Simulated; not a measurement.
# The perfect Ta wire along [100], 5 atoms a period

Aim: is the Ta wire along [100], 5 atoms a period a metal or a semiconductor?

Calculated with an electronic-structure code; DFT PBE, plane waves, PAW; relaxation of a wire's period; PAW set soft_1, in the first sound run; inputs show where later runs differ.

## 1. Starting point

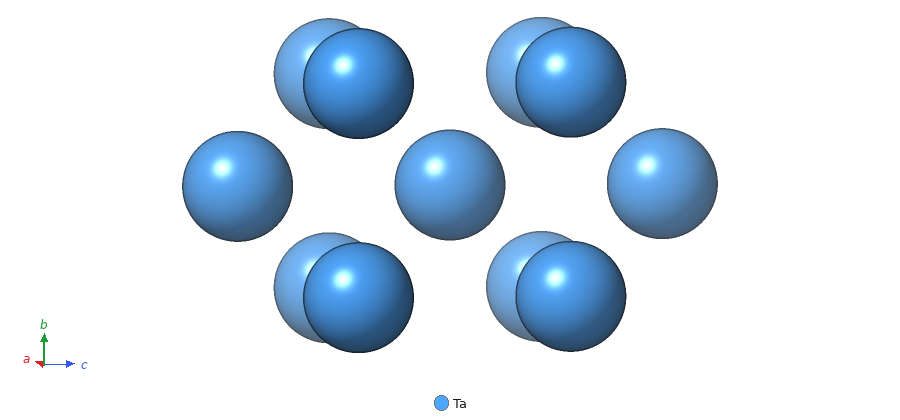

Start, viewed from the side, with the c axis across the page; tantalum blue. 1×1×2 cells are drawn. Some periodic images of atoms are drawn too.

The cell holds 5 atoms: 5 Ta. Cell: a = 10.120 Å, b = 10.120 Å, c = 3.320 Å, α = 90.0°, β = 90.0°, γ = 90.0°. Vacuum lies along a and b. The structure's axis is c.

## 2. The relaxed wire

Band widths follow the bond lengths, so the wire is relaxed first. The atoms and the third cell vector are free; the box across stays fixed as vacuum. A Fermi-Dirac smearing is set since the result may be a metal. The pressure printed is a third of the stress's trace over the whole box, vacuum included; only the stress along the axis is relaxed.

Contents of input.yaml:

```yaml
crystal:
  lattice:
    - [10.12, 0.0, 0.0]
    - [0.0, 10.12, 0.0]
    - [0.0, 0.0, 3.32]
  atoms:
    - { symbol: Ta, position: [0.5, 0.5, 0.0] }
    - { symbol: Ta, position: [0.335968379, 0.335968379, 0.5] }
    - { symbol: Ta, position: [0.335968379, 0.664031621, 0.5] }
    - { symbol: Ta, position: [0.664031621, 0.335968379, 0.5] }
    - { symbol: Ta, position: [0.664031621, 0.664031621, 0.5] }
kpoints:
  mp_grid: { grid: [1, 1, 25] }
scf:
  occupations: { method: fermi_dirac, width: 0.05 }
hamiltonian:
  xc: pbe
  pseudopotentials: { kind: paw, paw: { folder: soft_1 } }
relax:
  cell: { fix: [a, b, alpha, beta, gamma] }
  max_steps: 45
  f_tol: 0.03
```

On the command line:

```sh
> dft run input.yaml --threads 4 --pin off --max-ram 16384MiB --backend cpu --events-out ev --progress --plain --runs-dir out
```

Numbers of over 12 decimals in the logs are rounded to 6 here.

The program printed:

```text
Engine: dft, aarch64-unknown-linux-gnu
Pseudopotentials: kind: paw
Pseudopotential: Ta, paw, valence charge 13, recommended cutoff 420 eV (normal), soft_1/Ta.paw
Functional definition: PBE
  parameter kappa = 0.804
  parameter beta = 0.066725
  exchange = pbe_x(kappa = kappa, mu = beta*pi^2/3)
  correlation = pbe_c(beta = beta)
Crystal: 5 atoms, lattice volume = 340.016 Å³
Basis set: ecut = 420 eV, 6687 PW (Γ), exchange–correlation on 144×144×48 points (8 copies of the dense FFT grid, shifted against one another)
Bands: 39, of which v1, the nominal top of the filled ones, is band 33 counted from 1 (32 counted from 0)
Symmetry: 16 space group operations
Space group: P4/mmm (ITA 123), of the structure as read, at distance tolerance 7.0e-5 Å
k-points: 13 of 25
Non-local potential: Ta, projectors of the file, l = 0: 3, l = 1: 2, l = 2: 2, l = 3: 1
PAW form: soft (Blöchl's): semilocal exchange-correlation on the pseudo side does not see the compensation charge
PAW one-centre angular grid: Ta, 590 points (default); XC on 64 Gauss nodes
Initial density: superposition of atomic densities (neutral atoms: chi_scale 0, normalization atom)
Initial wavefunctions: pseudopotential atomic-orbital guess
Functional: x = pbe(κ = 0.804, μ = 0.219515), c = pbe(β = 0.066725)
SCF iter   1: F=—  HF=-49657.469545 eV  |F-HF|=—  |Δ(HF+E_count)|=         —  Δρ=4.43e-2  dr2=4.38e1  ethr=3.10e-3  ⟨swp⟩=8.9  Hψ=2116  notcnv=0
preconditioner: auto → LDOS  [metal: Δε(μ)=0.036 eV  Ē_g=3.211 eV  σ=0.050 eV  W_gap=0.18  n_scr=46 (ndim 8)  ℏωp=10.1 eV  f_vac=0.438  D(μ)=13.63/eV (n_scr^D=118)  β→1.0]
SCF iter   2: F=—  HF=-49651.121783 eV  |F-HF|=—  |Δ(HF+E_count)|=    6.35e0  Δρ=2.42e-2  dr2=3.60e0  ethr=3.10e-3  ⟨swp⟩=4.3  Hψ=1404  notcnv=0
SCF iter   3: F=—  HF=-49651.306938 eV  |F-HF|=—  |Δ(HF+E_count)|=   1.85e-1  Δρ=7.79e-3  dr2=1.05e0  ethr=3.10e-3  ⟨swp⟩=3.5  Hψ=1128  notcnv=0
SCF iter   4: F=—  HF=-49651.186409 eV  |F-HF|=—  |Δ(HF+E_count)|=   1.21e-1  Δρ=3.13e-3  dr2=1.74e-1  ethr=1.61e-3  ⟨swp⟩=2.2  Hψ=749  notcnv=0
SCF iter   5: F=—  HF=-49651.175217 eV  |F-HF|=—  |Δ(HF+E_count)|=   1.12e-2  Δρ=1.24e-3  dr2=1.19e-2  ethr=2.68e-4  ⟨swp⟩=2.8  Hψ=769  notcnv=0
SCF iter   6: F=—  HF=-49651.176518 eV  |F-HF|=—  |Δ(HF+E_count)|=   1.30e-3  Δρ=4.34e-4  dr2=7.78e-4  ethr=1.83e-5  ⟨swp⟩=2.1  Hψ=710  notcnv=0
SCF iter   7: F=—  HF=-49651.176910 eV  |F-HF|=—  |Δ(HF+E_count)|=   3.93e-4  Δρ=1.74e-4  dr2=1.90e-4  ethr=1.20e-6  ⟨swp⟩=2.4  Hψ=671  notcnv=0
SCF iter   8: F=—  HF=-49651.176990 eV  |F-HF|=—  |Δ(HF+E_count)|=   7.92e-5  Δρ=5.07e-5  dr2=1.75e-5  ethr=2.92e-7  ⟨swp⟩=2.1  Hψ=637  notcnv=0
SCF iter   9: F=—  HF=-49651.177194 eV  |F-HF|=—  |Δ(HF+E_count)|=   2.04e-4  Δρ=1.39e-5  dr2=1.00e-6  ethr=2.69e-8  ⟨swp⟩=2.8  Hψ=722  notcnv=0
SCF iter  10: F=-49651.177195 eV  HF=-49651.177195 eV  |F-HF|=9.20e-8  |Δ(HF+E_count)|=   1.06e-6  Δρ=4.45e-6  dr2=9.69e-8  ethr=1.54e-10  ⟨swp⟩=5.1  Hψ=2260  notcnv=0
SCF 1 converged in 10 iterations: F = -49651.177195 eV  dr2 = 9.69e-8
  greatest PAW one-centre occupation: 0.999 electrons in one spin orbital (limit 2), on the Ta atom at site 0 (counted from 0), in its partial waves of l = 0
relax step   1: F+E_penalty+E_count = -49651.17719481 eV  Δ(F+E_penalty+E_count) = +0.000e0 eV  max|allowed force component| = 2.354e0 eV/Å  Δτ_max = 0.0000 Å  P = -8.115 GPa  Ω = 340.016 Å³  fix = [a, b, alpha, beta, gamma]  reactions: a -7.559, b -7.559 GPa  (10 SCF iters, dr2 threshold 1.00e-7 eV, accepted)
Crystal: 5 atoms, lattice volume = 331.617 Å³
Basis set: ecut = 420 eV, 6503 PW (Γ), exchange–correlation on 144×144×48 points (8 copies of the dense FFT grid, shifted against one another)
Initial density: handed on by an earlier stage of this run
Initial wavefunctions: those handed on with the density
SCF iter   1: F=—  HF=-49654.024486 eV  |F-HF|=—  |Δ(HF+E_count)|=         —  Δρ=1.85e-2  dr2=4.39e0  ethr=3.10e-3  ⟨swp⟩=10.6  Hψ=2435  notcnv=0
preconditioner: auto → LDOS  [metal: Δε(μ)=0.033 eV  Ē_g=2.912 eV  σ=0.050 eV  W_gap=0.16  n_scr=46 (ndim 8)  ℏωp=10.2 eV  f_vac=0.496  D(μ)=14.54/eV (n_scr^D=142)  β→1.0]
SCF iter   2: F=—  HF=-49653.440822 eV  |F-HF|=—  |Δ(HF+E_count)|=   5.84e-1  Δρ=8.01e-3  dr2=3.62e-1  ethr=3.10e-3  ⟨swp⟩=2.8  Hψ=881  notcnv=0
SCF iter   3: F=—  HF=-49653.480586 eV  |F-HF|=—  |Δ(HF+E_count)|=   3.98e-2  Δρ=2.10e-3  dr2=5.42e-2  ethr=5.58e-4  ⟨swp⟩=2.5  Hψ=760  notcnv=0
SCF iter   4: F=—  HF=-49653.482432 eV  |F-HF|=—  |Δ(HF+E_count)|=   1.85e-3  Δρ=8.34e-4  dr2=2.30e-3  ethr=8.35e-5  ⟨swp⟩=2.0  Hψ=732  notcnv=0
SCF iter   5: F=—  HF=-49653.484423 eV  |F-HF|=—  |Δ(HF+E_count)|=   1.99e-3  Δρ=3.83e-4  dr2=5.38e-4  ethr=3.54e-6  ⟨swp⟩=2.1  Hψ=891  notcnv=0
SCF iter   6: F=—  HF=-49653.485317 eV  |F-HF|=—  |Δ(HF+E_count)|=   8.93e-4  Δρ=1.74e-4  dr2=7.05e-5  ethr=8.27e-7  ⟨swp⟩=2.9  Hψ=1038  notcnv=0
SCF iter   7: F=—  HF=-49653.485702 eV  |F-HF|=—  |Δ(HF+E_count)|=   3.85e-4  Δρ=5.37e-5  dr2=8.87e-6  ethr=1.09e-7  ⟨swp⟩=2.1  Hψ=746  notcnv=0
SCF iter   8: F=—  HF=-49653.485713 eV  |F-HF|=—  |Δ(HF+E_count)|=   1.13e-5  Δρ=2.08e-5  dr2=1.11e-6  ethr=1.37e-8  ⟨swp⟩=2.0  Hψ=685  notcnv=0
SCF iter   9: F=-49653.485716 eV  HF=-49653.485716 eV  |F-HF|=1.42e-7  |Δ(HF+E_count)|=   2.82e-6  Δρ=6.31e-6  dr2=1.52e-7  ethr=7.69e-10  ⟨swp⟩=5.3  Hψ=1880  notcnv=0
SCF 2 converged in 9 iterations: F = -49653.485716 eV  dr2 = 1.52e-7
relax step   2: F+E_penalty+E_count = -49653.48571585 eV  Δ(F+E_penalty+E_count) = -2.309e0 eV  max|allowed force component| = 1.026e0 eV/Å  Δτ_max = 0.1930 Å  P = -3.459 GPa  Ω = 331.617 Å³  energy of the carried Pulay correction = +4.204e-4 eV  fix = [a, b, alpha, beta, gamma]  reactions: a -3.191, b -3.191 GPa  (9 SCF iters, dr2 threshold 5.00e-7 eV, accepted)
Crystal: 5 atoms, lattice volume = 325.485 Å³
Basis set: ecut = 420 eV, 6367 PW (Γ), exchange–correlation on 144×144×48 points (8 copies of the dense FFT grid, shifted against one another)
SCF iter   1: F=—  HF=-49654.019121 eV  |F-HF|=—  |Δ(HF+E_count)|=         —  Δρ=1.56e-2  dr2=2.92e0  ethr=3.10e-3  ⟨swp⟩=10.2  Hψ=2119  notcnv=0
preconditioner: auto → LDOS  [metal: Δε(μ)=0.006 eV  Ē_g=3.297 eV  σ=0.050 eV  W_gap=0.03  n_scr=46 (ndim 8)  ℏωp=10.3 eV  f_vac=0.522  D(μ)=16.50/eV (n_scr^D=158)  β→1.0]
SCF iter   2: F=—  HF=-49653.519731 eV  |F-HF|=—  |Δ(HF+E_count)|=   4.99e-1  Δρ=6.43e-3  dr2=6.48e-2  ethr=3.10e-3  ⟨swp⟩=2.7  Hψ=863  notcnv=0
SCF iter   3: F=—  HF=-49653.610905 eV  |F-HF|=—  |Δ(HF+E_count)|=   9.12e-2  Δρ=2.32e-3  dr2=4.41e-2  ethr=9.97e-5  ⟨swp⟩=2.9  Hψ=988  notcnv=1
SCF iter   4: F=—  HF=-49653.606319 eV  |F-HF|=—  |Δ(HF+E_count)|=   4.59e-3  Δρ=1.08e-3  dr2=5.42e-3  ethr=6.79e-5  ⟨swp⟩=2.3  Hψ=835  notcnv=0
SCF iter   5: F=—  HF=-49653.611372 eV  |F-HF|=—  |Δ(HF+E_count)|=   5.05e-3  Δρ=5.46e-4  dr2=7.49e-4  ethr=8.33e-6  ⟨swp⟩=2.0  Hψ=727  notcnv=0
SCF iter   6: F=—  HF=-49653.613290 eV  |F-HF|=—  |Δ(HF+E_count)|=   1.92e-3  Δρ=2.19e-4  dr2=1.07e-4  ethr=1.15e-6  ⟨swp⟩=2.2  Hψ=703  notcnv=0
SCF iter   7: F=—  HF=-49653.613786 eV  |F-HF|=—  |Δ(HF+E_count)|=   4.97e-4  Δρ=5.61e-5  dr2=6.35e-6  ethr=1.64e-7  ⟨swp⟩=3.0  Hψ=797  notcnv=0
SCF iter   8: F=—  HF=-49653.613815 eV  |F-HF|=—  |Δ(HF+E_count)|=   2.88e-5  Δρ=2.17e-5  dr2=1.64e-6  ethr=9.77e-9  ⟨swp⟩=3.7  Hψ=983  notcnv=0
SCF iter   9: F=-49653.613822 eV  HF=-49653.613821 eV  |F-HF|=4.63e-7  |Δ(HF+E_count)|=   6.01e-6  Δρ=6.23e-6  dr2=1.89e-7  ethr=7.69e-10  ⟨swp⟩=5.7  Hψ=1943  notcnv=0
SCF 3 converged in 9 iterations: F = -49653.613822 eV  dr2 = 1.89e-7
relax step   3: F+E_penalty+E_count = -49653.61382178 eV  Δ(F+E_penalty+E_count) = -1.281e-1 eV  max|allowed force component| = 1.009e0 eV/Å  Δτ_max = 0.1503 Å  P = +2.526 GPa  Ω = 325.485 Å³  energy of the carried Pulay correction = +7.341e-4 eV  fix = [a, b, alpha, beta, gamma]  reactions: a +2.652, b +2.652 GPa  (9 SCF iters, dr2 threshold 5.00e-7 eV, accepted)
Crystal: 5 atoms, lattice volume = 321.638 Å³
Basis set: ecut = 420 eV, 6271 PW (Γ), exchange–correlation on 144×144×48 points (8 copies of the dense FFT grid, shifted against one another)
iter 1 solved again at ethr=1.58e-3 eV; its pass at ethr=3.10e-3 eV (dr2=1.02e0 eV) is discarded
SCF iter   1: F=—  HF=-49653.944100 eV  |F-HF|=—  |Δ(HF+E_count)|=         —  Δρ=9.71e-3  dr2=9.92e-1  ethr=1.58e-3  ⟨swp⟩=1.2  Hψ=2541  notcnv=0
preconditioner: auto → LDOS  [metal: Δε(μ)=0.026 eV  Ē_g=2.756 eV  σ=0.050 eV  W_gap=0.13  n_scr=38 (ndim 8)  ℏωp=10.4 eV  f_vac=0.499  D(μ)=10.97/eV (n_scr^D=90)  β→1.0]
SCF iter   2: F=—  HF=-49653.825062 eV  |F-HF|=—  |Δ(HF+E_count)|=   1.19e-1  Δρ=5.53e-3  dr2=3.22e-1  ethr=1.53e-3  ⟨swp⟩=2.7  Hψ=768  notcnv=0
SCF iter   3: F=—  HF=-49653.809887 eV  |F-HF|=—  |Δ(HF+E_count)|=   1.52e-2  Δρ=1.42e-3  dr2=1.56e-2  ethr=4.95e-4  ⟨swp⟩=2.3  Hψ=854  notcnv=0
SCF iter   4: F=—  HF=-49653.811521 eV  |F-HF|=—  |Δ(HF+E_count)|=   1.63e-3  Δρ=6.60e-4  dr2=1.06e-3  ethr=2.40e-5  ⟨swp⟩=2.2  Hψ=749  notcnv=0
SCF iter   5: F=—  HF=-49653.813465 eV  |F-HF|=—  |Δ(HF+E_count)|=   1.94e-3  Δρ=3.31e-4  dr2=2.38e-4  ethr=1.64e-6  ⟨swp⟩=2.6  Hψ=976  notcnv=0
SCF iter   6: F=—  HF=-49653.814484 eV  |F-HF|=—  |Δ(HF+E_count)|=   1.02e-3  Δρ=1.05e-4  dr2=3.15e-5  ethr=3.66e-7  ⟨swp⟩=2.6  Hψ=774  notcnv=0
SCF iter   7: F=—  HF=-49653.814542 eV  |F-HF|=—  |Δ(HF+E_count)|=   5.77e-5  Δρ=2.77e-5  dr2=2.44e-6  ethr=4.84e-8  ⟨swp⟩=2.1  Hψ=752  notcnv=0
SCF iter   8: F=-49653.814548 eV  HF=-49653.814548 eV  |F-HF|=7.21e-7  |Δ(HF+E_count)|=   6.00e-6  Δρ=9.06e-6  dr2=2.71e-7  ethr=7.69e-10  ⟨swp⟩=5.8  Hψ=1994  notcnv=0
SCF 4 converged in 8 iterations: F = -49653.814548 eV  dr2 = 2.71e-7
relax step   4: F+E_penalty+E_count = -49653.81454830 eV  Δ(F+E_penalty+E_count) = -2.007e-1 eV  max|allowed force component| = 1.272e-1 eV/Å  Δτ_max = 0.0951 Å  P = -0.498 GPa  Ω = 321.638 Å³  energy of the carried Pulay correction = +9.338e-4 eV  fix = [a, b, alpha, beta, gamma]  reactions: a -0.537, b -0.537 GPa  (8 SCF iters, dr2 threshold 5.00e-7 eV, accepted)
Crystal: 5 atoms, lattice volume = 321.141 Å³
Basis set: ecut = 420 eV, 6255 PW (Γ), exchange–correlation on 144×144×48 points (8 copies of the dense FFT grid, shifted against one another)
iter 1 solved again at ethr=1.53e-5 eV; its pass at ethr=3.10e-3 eV (dr2=9.94e-3 eV) is discarded
SCF iter   1: F=—  HF=-49653.819575 eV  |F-HF|=—  |Δ(HF+E_count)|=         —  Δρ=8.58e-4  dr2=9.81e-3  ethr=1.53e-5  ⟨swp⟩=1.0  Hψ=1962  notcnv=0
preconditioner: auto → LDOS  [metal: Δε(μ)=0.040 eV  Ē_g=2.887 eV  σ=0.050 eV  W_gap=0.20  n_scr=38 (ndim 8)  ℏωp=10.4 eV  f_vac=0.503  D(μ)=12.02/eV (n_scr^D=98)  β→1.0]
SCF iter   2: F=—  HF=-49653.818171 eV  |F-HF|=—  |Δ(HF+E_count)|=   1.40e-3  Δρ=4.78e-4  dr2=2.01e-3  ethr=1.51e-5  ⟨swp⟩=2.0  Hψ=691  notcnv=0
SCF iter   3: F=—  HF=-49653.818247 eV  |F-HF|=—  |Δ(HF+E_count)|=   7.58e-5  Δρ=1.15e-4  dr2=1.63e-4  ethr=3.09e-6  ⟨swp⟩=2.0  Hψ=687  notcnv=0
SCF iter   4: F=—  HF=-49653.818459 eV  |F-HF|=—  |Δ(HF+E_count)|=   2.13e-4  Δρ=4.27e-5  dr2=5.31e-6  ethr=2.50e-7  ⟨swp⟩=2.0  Hψ=686  notcnv=0
SCF iter   5: F=—  HF=-49653.818470 eV  |F-HF|=—  |Δ(HF+E_count)|=   1.08e-5  Δρ=2.15e-5  dr2=1.66e-6  ethr=7.69e-10  ⟨swp⟩=6.2  Hψ=2175  notcnv=0
SCF iter   6: F=-49653.818476 eV  HF=-49653.818475 eV  |F-HF|=7.91e-7  |Δ(HF+E_count)|=   5.00e-6  Δρ=9.90e-6  dr2=2.52e-7  ethr=7.69e-10  ⟨swp⟩=3.8  Hψ=2153  notcnv=0
SCF 5 converged in 6 iterations: F = -49653.818476 eV  dr2 = 2.52e-7
relax step   5: F+E_penalty+E_count = -49653.81847571 eV  Δ(F+E_penalty+E_count) = -3.927e-3 eV  max|allowed force component| = 1.673e-2 eV/Å  Δτ_max = 0.0078 Å  P = -0.154 GPa  Ω = 321.141 Å³  energy of the carried Pulay correction = +9.598e-4 eV  fix = [a, b, alpha, beta, gamma]  reactions: a -0.209, b -0.209 GPa  (6 SCF iters, dr2 threshold 5.00e-7 eV, accepted)
Initial wavefunctions: pseudopotential atomic-orbital guess (no wavefunctions were taken with the density)
iter 1 solved again at ethr=9.13e-8 eV; its pass at ethr=3.10e-3 eV (dr2=5.94e-5 eV) is discarded
SCF iter   1: F=—  HF=-49653.817285 eV  |F-HF|=—  |Δ(HF+E_count)|=         —  Δρ=5.96e-5  dr2=1.58e-6  ethr=9.13e-8  ⟨swp⟩=5.6  Hψ=3981  notcnv=0
preconditioner: auto → LDOS  [metal: Δε(μ)=0.040 eV  Ē_g=2.873 eV  σ=0.050 eV  W_gap=0.20  n_scr=38 (ndim 8)  ℏωp=10.4 eV  f_vac=0.503  D(μ)=12.01/eV (n_scr^D=98)  β→1.0]
SCF iter   2: F=—  HF=-49653.817492 eV  |F-HF|=—  |Δ(HF+E_count)|=   2.07e-4  Δρ=8.42e-6  dr2=2.28e-7  ethr=2.43e-9  ⟨swp⟩=2.2  Hψ=938  notcnv=0
SCF iter   3: F=—  HF=-49653.817492 eV  |F-HF|=—  |Δ(HF+E_count)|=   6.52e-8  Δρ=4.03e-6  dr2=5.45e-8  ethr=3.50e-10  ⟨swp⟩=2.1  Hψ=898  notcnv=0
SCF iter   4: F=—  HF=-49653.817492 eV  |F-HF|=—  |Δ(HF+E_count)|=   5.36e-8  Δρ=1.87e-6  dr2=7.06e-9  ethr=8.39e-11  ⟨swp⟩=2.2  Hψ=726  notcnv=0
SCF iter   5: F=—  HF=-49653.817492 eV  |F-HF|=—  |Δ(HF+E_count)|=   2.99e-8  Δρ=9.68e-7  dr2=1.91e-9  ethr=1.09e-11  ⟨swp⟩=2.3  Hψ=731  notcnv=0
SCF iter   6: F=—  HF=-49653.817492 eV  |F-HF|=—  |Δ(HF+E_count)|=   8.87e-9  Δρ=2.03e-7  dr2=1.03e-10  ethr=2.94e-12  ⟨swp⟩=2.1  Hψ=695  notcnv=0
SCF iter   7: F=-49653.817492 eV  HF=-49653.817492 eV  |F-HF|=2.91e-11  |Δ(HF+E_count)|=  4.15e-10  Δρ=4.84e-8  dr2=1.16e-11  ethr=1.00e-12  ⟨swp⟩=5.8  Hψ=1978  notcnv=0
SCF 6 converged in 7 iterations: F = -49653.817492 eV  dr2 = 1.16e-11
relax step   6: F+E_penalty+E_count = -49653.81749180 eV  Δ(F+E_penalty+E_count) = +9.839e-4 eV  max|allowed force component| = 1.644e-2 eV/Å  Δτ_max = 0.0000 Å  P = -0.152 GPa  Ω = 321.141 Å³  fix = [a, b, alpha, beta, gamma]  reactions: a -0.206, b -0.206 GPa  stress off target by 4.46e-2 GPa on what of the cell is left free  SCF on the basis re-selected at this cell (its energy is not comparable with the rows above)  (7 SCF iters)
basis re-selected at this cell: Δ(F+E_penalty+E_count) = +9.839e-4 eV, ΔP = +0.001 GPa vs the last step (what re-selecting the basis moved, of the pressure what is left beyond the Pulay correction that the steps carried, after the strain that the cell walked since its last selection, with what the two solves' SCF thresholds leave and, on support functions, any second-order correction that the steps lacked; it is no m [...]
SCF converged after 7 iterations
Free energy (F): -49653.817492 eV
Harris-Foulkes:  -49653.817492 eV  (|F-HF|=2.91e-11)
Internal energy: -49653.721990 eV  (E = F + TS)
E sigma→0 (E₀):  -49653.769741 eV
Entropy (-TS):   -0.095502 eV (-19.100 meV/atom)
Fermi energy:    3.037827 eV
--- Per-component energies (eV) ---
  E_band       = -1560.805009
  E_kinetic    = 1965.501589
  E_local      = -16655.827582  (includes V_loc(G=0)·N_el)
  E_nonlocal   = -53.892989
  E_hartree    = 7426.291392
  E_xc         = -1597.027068
  E_vxc        = -1155.556456  (∫ρ·V_xc dr)
  E_paw        = -41522.308098  (= ΣΔE_a)
  E_vpaw       = -513.612876  (= ΣTr[D̂ρ^β])
  E_aug_tail   = 0.000463  (compensation charges beyond the density's cutoff)
  E_ewald      = 783.540302
  E_smearing   = -0.095502  (= −TS)
  E_closure    = -0.000000  (closes the sum)
  Σ components = -49653.817492   (vs F -49653.817492, Δ=0.00e0)
--- Forces (eV/Å), atoms counted from 1 ---
  atom   1  Ta     0.00000000    -0.00000000    -0.00000000
  atom   2  Ta     0.01643730     0.01643730     0.00000000
  atom   3  Ta     0.01643730    -0.01643730     0.00000000
  atom   4  Ta    -0.01643730     0.01643730    -0.00000000
  atom   5  Ta    -0.01643730    -0.01643730    -0.00000000
  max |Σ_I F_I| component: 6.94e-18 eV/Å
--- Stress (GPa, compression-positive) ---
       -0.206213       0.000000       0.000000
        0.000000      -0.206213       0.000000
        0.000000       0.000000      -0.044628
  P = ⅓ Tr σ = -0.1524 GPa (-1.524 kbar)
--- Relaxed structure (5 steps of the walk, 5 accepted, 1 SCFs on fresh bases) ---
  F+E_penalty+E_count = -49653.81749180 eV   max|allowed force component| = 1.644e-2 eV/Å   (the final SCF, on the basis selected at the relaxed cell)
  cell:  # Å, volume = 321.1413 Å³
    - [10.12, 0.0, 0.0]
    - [0.0, 10.12, 0.0]
    - [0.0, 0.0, 3.135705]
  atoms:
    - { symbol: Ta, position: [0.5, 0.5, 0.0] }
    - { symbol: Ta, position: [0.353852, 0.353852, 0.500000] }
    - { symbol: Ta, position: [0.353852, 0.646148, 0.500000] }
    - { symbol: Ta, position: [0.646148, 0.353852, 0.500000] }
    - { symbol: Ta, position: [0.646148, 0.646148, 0.500000] }
```

Wall time 17 s (4 threads of Arm Neoverse V1, shared host); peak memory 0.71 GiB.

(Part 1 of 2 ends here.)

[Logs are printed without paths, hosts, clocks, repeated set-up lines and the standing remarks that a program may print on its own settings, such as how far it seeks lower states.]

[Hosts, paths, dates, database ids (printed as entryN), source tags and the programs' standing remarks are cut or masked in the printed files.]
